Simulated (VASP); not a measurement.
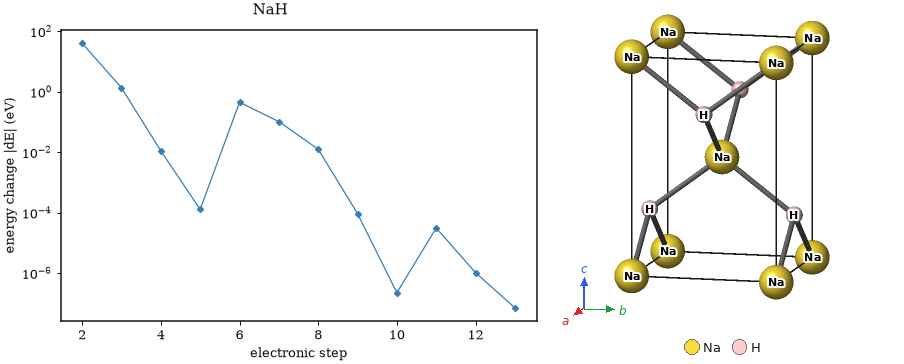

Beside the plot: the structure in its conventional cell.

The plot shows the electronic steps of a calculation: energy change |dE|.

NaH (2 atoms in the cell), run with VASP.

INCAR
```
ENCUT = 520.000000
GGA = PE
PREC = Accurate
IBRION = -1
ISIF = 2
NBANDS = 11
NELM = 120
NSW = 0
LASPH = .TRUE.
LCHARG = .FALSE.
LWAVE = .FALSE.
LREAL = .FALSE.
EDIFF = 1e-06
ISMEAR = -5
SIGMA = 0.5
```

KPOINTS
```
KPOINTS created by Atomic Simulation Environment
0
Gamma
8 8 8
0 0 0
```

POSCAR
```
Na H
 1.0000000000000000
     0.0000000000000000    2.5969210544000001    2.5969210544000001
     2.7433874019000002    0.0000000000000000    2.5969210544000001
     2.7433874019000002    2.5969210544000001    0.0000000000000000
 Na  H
   1   1
Cartesian
  0.0000000000000000  0.0000000000000000  0.0000000000000000
  1.3716937009500001  1.2984605272000000  1.2984605272000000
```

Was self-consistency reached?

Converged, in 13 steps. The energy change falls unevenly and jumps up by a factor of two or more twice on the way down, most sharply at step 6 (by about 4 orders of magnitude). The jump at step 6 comes where the charge density, held fixed for the first 5 steps, starts to be updated.

Read the energy change at the first and at the last step drawn.

It starts near 40 and ends near 7 × 10⁻⁸ eV.

The VASP run behind this (2 atoms in its input) took 8.2 s of wall time on one MPI rank of Intel Xeon 6975P-C. The command was `mpirun -np 1 vasp_std`. The host was shared with other jobs.
